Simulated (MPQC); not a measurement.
**One shape, several levels: C2F2 (SMILES FC#CF)**

Wanted: a comparison of 6 runs (HF/STO-3G, HF/3-21G, HF/def2-SVP, BLYP/6-31G*, PBE/6-31G**, PBE0/def2-SVP) of C2F2. 

The calculation is run with MPQC 2.3.1.

### Step 1. The molecule

C2F2 has 4 atoms, charge 0, and is taken as a singlet. SMILES: `FC#CF`. The coordinates come from a PBE0-D4/def2-TZVP relaxation.

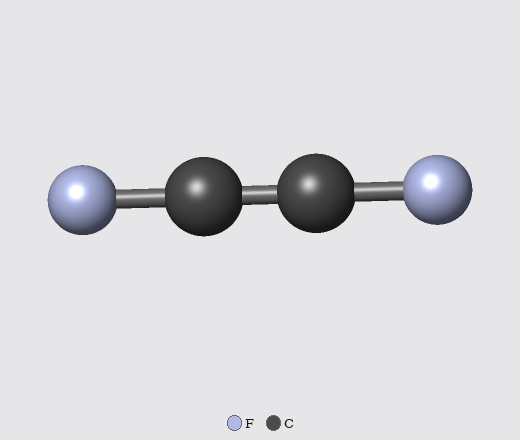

Viewed from a chosen angle; fluorine light blue, carbon dark grey.

### Step 2. Energy and gradient at HF/STO-3G (run 1)

Input file mol.in:

```
% C2F2
molecule<Molecule>: (
   symmetry = c1
   unit = angstrom
   { atoms geometry } = {
      F  [ -0.136400     0.128000     1.852800 ]
      C  [ -0.033700     0.030200     0.583200 ]
      C  [ 0.061400    -0.060400    -0.593400 ]
      F  [ 0.164100    -0.158200    -1.863000 ]
   }
)
basis<GaussianBasisSet>: (
   name = "STO-3G"
   molecule = $:molecule
   basisdir = "."
   puream = yes
)
mpqc: (
   checkpoint = no
   savestate = no
   restart = no
   do_energy = yes
   do_gradient = yes
   optimize = no
   mole<CLHF>: (
      molecule = $:molecule
      basis = $:basis
      total_charge = 0
      memory = 1000000000
      print_evals = yes
      print_npa = yes
      maxiter = 120
      value_accuracy = 1e-08
      guess_wavefunction<CLHF>: (
         molecule = $:molecule
         total_charge = 0
         memory = 1000000000
         value_accuracy = 1e-3
         basis<GaussianBasisSet>: (
            name = "STO-3G"
            molecule = $:molecule
         )
      )
   )
)
```

The basis set STO-3G is read from a file made from the Basis Set Exchange's data (not shown).

Run with:

```bash
$ mpqc mol.in > mol.out
```

Log:

```text
MPQC: Massively Parallel Quantum Chemistry
[...]
      CLSCF::init: total charge = 0
[...]
      nbasis = 20
[...]
      iter     1 energy = -269.9805660612 delta = 4.75123e-01
[...]
  LUMO is    16   A =   0.411184
  total scf energy = -270.7455118252
[...]
Value of the MolecularEnergy: -270.7455118252
  Gradient of the MolecularEnergy:
      1    0.0052339312
      2   -0.0049846663
      3   -0.0647146125
      4   -0.0095191484
      5    0.0090680965
      6    0.1177574116
      7    0.0095191484
      8   -0.0090680965
      9   -0.1177574116
     10   -0.0052339312
     11    0.0049846663
     12    0.0647146125
[...]
      symmetry = c1
[...]
```

Wall time 0.16 s (1 thread of Arm Neoverse V1, shared host).

### Step 3. Energy and gradient at HF/3-21G (run 2)

mol.in, as its differences from that of step 2:

```diff
@@ -1,2 +1 @@
-% C2F2
 molecule<Molecule>: (
@@ -12,3 +11,3 @@
 basis<GaussianBasisSet>: (
-   name = "STO-3G"
+   name = "3-21G"
    molecule = $:molecule
@@ -39,3 +38,3 @@
          basis<GaussianBasisSet>: (
-            name = "STO-3G"
+            name = "STO-2G"
             molecule = $:molecule
```

The basis set 3-21G is read from a file made from the Basis Set Exchange's data (not shown).

Run with:

```bash
$ mpqc -o mol.out mol.in
```

Log:

```text
MPQC: Massively Parallel Quantum Chemistry
[...]
      CLSCF::init: total charge = 0
[...]
      nbasis = 20
[...]
      iter     1 energy = -261.8831179435 delta = 4.75551e-01
[...]
  LUMO is    16   A =   0.249009
  total scf energy = -272.9762983017
[...]
Value of the MolecularEnergy: -272.9762983017
  Gradient of the MolecularEnergy:
      1    0.0025532901
      2   -0.0024321844
      3   -0.0315825881
      4   -0.0064174083
      5    0.0061150049
      6    0.0794298109
      7    0.0064174083
      8   -0.0061150049
      9   -0.0794298109
     10   -0.0025532901
     11    0.0024321844
     12    0.0315825881
[...]
      symmetry = c1
[...]
```

It took 0.4 s on 1 thread of Arm Neoverse V1, shared host.

Runs 3 to 5 aren't shown in full; the table further down has their settings and results.

### Step 4. Energy and forces at PBE0/def2-SVP (run 6)

Input file job.in:

```
% emacs should use -*- KeyVal -*- mode
molecule<Molecule>: (
   symmetry = c1
   unit = bohr
   { atoms geometry } = {
      F  [ -0.25775864 0.24188494 3.50128456 ]
      C  [ -0.06368377 0.05706973 1.10208828 ]
      C  [ 0.11602918 -0.11413946 -1.12136348 ]
      F  [ 0.31010406 -0.29895467 -3.52055977 ]
   }
)
basis<GaussianBasisSet>: (
   name = "def2-SVP"
   molecule = $:molecule
   basisdir = "."
   puream = yes
)
mpqc: (
   checkpoint = no
   savestate = no
   restart = no
   do_energy = yes
   do_gradient = yes
   optimize = no
   mole<CLKS>: (
      molecule = $:molecule
      basis = $:basis
      total_charge = 0
      memory = 1000000000
      print_evals = yes
      print_npa = yes
      maxiter = 120
      value_accuracy = 1e-08
      functional<SumDenFunctional>: (
         a0 = 0.25
         coefs = [ 0.75 1 ]
         funcs: [ <PBEXFunctional>: () <PBECFunctional>: () ]
      )
      integrator<RadialAngularIntegrator>: ( grid = xfine )
      guess_wavefunction<CLHF>: (
         molecule = $:molecule
         total_charge = 0
         memory = 1000000000
         value_accuracy = 1e-3
         basis<GaussianBasisSet>: (
            name = "STO-3G"
            molecule = $:molecule
         )
      )
   )
)
```

The basis set def2-SVP is read from a file made from the Basis Set Exchange's data (not shown).

Run with:

```bash
$ mpqc -o job.out job.in
```

Log:

```text
MPQC: Massively Parallel Quantum Chemistry
[...]
      CLSCF::init: total charge = 0
[...]
      nbasis = 20
[...]
      iter     1 energy = -269.9805659142 delta = 4.75123e-01
[...]
  Integrated electron density error = -0.001746129568
  iter     1 energy = -274.8791568205 delta = 1.75202e-01
  Integrated electron density error = -0.001888578487
  iter     2 energy = -275.1015216609 delta = 1.06142e-01
[...]
  Integrated electron density error = 0.000001430711
  iter    15 energy = -275.2586255541 delta = 1.84235e-08
  Integrated electron density error = 0.000001430711
  iter    16 energy = -275.2586255541 delta = 1.29578e-08
  Integrated electron density error = 0.000001430711
  iter    17 energy = -275.2586255541 delta = 1.68344e-08
[...]
  LUMO is    16   A =   0.058618
  total scf energy = -275.2586255541
[...]
  Integrated electron density error = 0.000001430175
  Total Gradient:
[...]
Value of the MolecularEnergy: -275.2586255541
  Gradient of the MolecularEnergy:
      1    0.0000952464
      2   -0.0000906274
      3   -0.0012126084
      4    0.0020820953
      5   -0.0019828685
      6   -0.0257093761
      7   -0.0020821016
      8    0.0019828566
      9    0.0257094772
     10   -0.0000952401
     11    0.0000906393
     12    0.0012125073
[...]
        symmetry = c1
[...]
```

Run time: 20 s. Hardware: 1 thread of Arm Neoverse V1, shared host; peak memory 0.18 GiB.

### Step 5. All runs side by side

| run | level | starting guess | integration grid | energy (Eh) | HOMO energy (eV) | LUMO energy (eV) | HOMO–LUMO gap (eV) | wall time |
| --- | --- | --- | --- | --- | --- | --- | --- | --- |
| 1 | HF/STO-3G | STO-3G | – | -270.745512 | -8.61 | 11.19 | 19.80 | 0.16 s |
| 2 | HF/3-21G | STO-2G | – | -272.976298 | -11.56 | 6.78 | 18.34 | 0.4 s |
| 3 | HF/def2-SVP | STO-3G | – | -274.243803 | -11.67 | 6.30 | 17.98 | 1.9 s |
| 4 | BLYP/6-31G* (spherical functions) | huckel STO-3G | xfine | -275.698404 | -6.06 | 0.62 | 6.68 | 16 s |
| 5 | PBE/6-31G** (spherical functions) | STO-3G | xfine | -275.458607 | -6.25 | 0.45 | 6.70 | 17 s |
| 6 | PBE0/def2-SVP | STO-3G | xfine | -275.258626 | -8.15 | 1.60 | 9.75 | 20 s |

### Step 6. Summary of results

| quantity | value |
| --- | --- |
| run 6: total energy | -275.25863 Eh |
| run 6: HOMO energy | -8.15 eV |
| run 6: LUMO energy | 1.60 eV |
| run 6: HOMO–LUMO gap | 9.75 eV |
| run 6: largest force on an atom | 1.330 eV/Å |

**Reading.** The HOMO–LUMO gap runs from 6.68 eV (BLYP/6-31G*) to 19.80 eV (HF/STO-3G). The two ends differ in method and basis. Totals of different functionals can't be ranked against each other. In run 1 the basis is minimal, so the values are rough. All runs together took 56 s, the longest 20 s.
